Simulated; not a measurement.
# CH5FGaSi (charge +1): what the fields show

The calculation's input:

```
crystal:
  periodic: [false, false, false]
  atoms:
    - {symbol: C, position_ang: [-0.501643, 1.247086, -1.388549]}
    - {symbol: F, position_ang: [1.387788, -0.606034, -0.286126]}
    - {symbol: Ga, position_ang: [2.922349, -1.979459, -0.546953]}
    - {symbol: Si, position_ang: [0.113650, 0.506093, 0.178745]}
    - {symbol: H, position_ang: [-1.310787, 1.959236, -1.150520]}
    - {symbol: H, position_ang: [0.285228, 1.808347, -1.915806]}
    - {symbol: H, position_ang: [-0.921368, 0.487802, -2.066415]}
    - {symbol: H, position_ang: [-0.824732, -0.397818, 0.881798]}
    - {symbol: H, position_ang: [0.838804, 1.421436, 1.088796]}
basis:
  gaussian:
    orbitals: def2-TZVPD
hamiltonian:
  xc: pbe0
output:
  forces: true
  orbitals: {seedname: orbitals}
total_charge: 1
```

Run with:

```sh
dft run input.yaml --threads 2 --pin off --max-ram 4350MiB --events-out events.jsonl --progress --plain --runs-dir runs
```

Geometry: r2SCAN-D4/def2-SVP.

Method: isolated molecule in a Gaussian basis; Kohn-Sham density functional theory, functional PBE0.

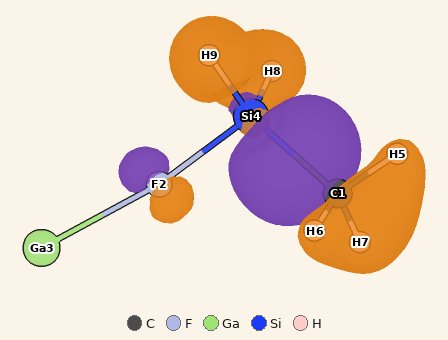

Figure 1. The HOMO at ±0.15 Å⁻³ᐟ² (orange and purple are the two phases), seen at a tilt.

### What is the character of this orbital?

Its weight (Hirshfeld) is mainly on C1 (about 40 %), Si4 (about 30 %), H8 (about 5 %) and H9 (about 5 %). Its energy is −13.65 eV.

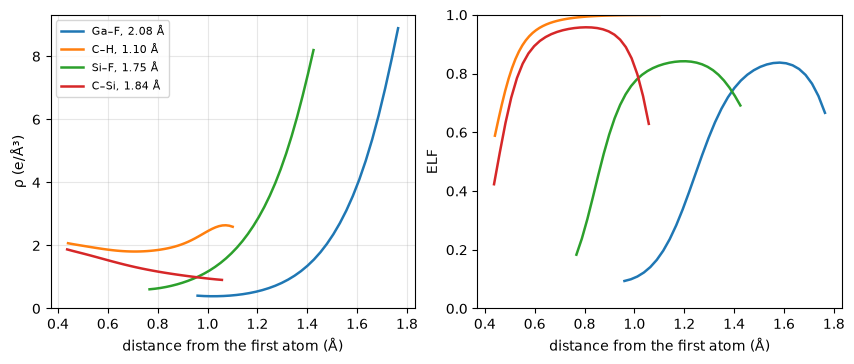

Figure 2. Electron density and ELF along straight lines between neighbouring atoms. The curves leave out the atomic cores.

### What can be read from the curves?

Ga–F (2.08 Å): ρ is about 0.39 e/Å³ halfway; the ELF is about 0.10 at the midpoint.
C–H (1.10 Å): ρ is about 1.9 e/Å³ halfway; the ELF climbs to about 1 towards the hydrogen, as it does in any bond to H (an ordinary covalent bond to hydrogen).
Si–F (1.75 Å): the density is about 0.76 e/Å³ at the midpoint; the ELF peaks at about 0.85 in the valence shell of F, 0.5 Å from its nucleus, and is about 0.55 at the midpoint.
C–Si (1.84 Å): the density is about 1 e/Å³ at the midpoint; the ELF peaks at about 0.95 between the atoms; localised, covalent bonding.

The run behind this (9 atoms in its input) took 4.2 s on 2 threads of Intel Xeon 6975P-C (Granite Rapids). The host was shared with other jobs. The program was a development build.
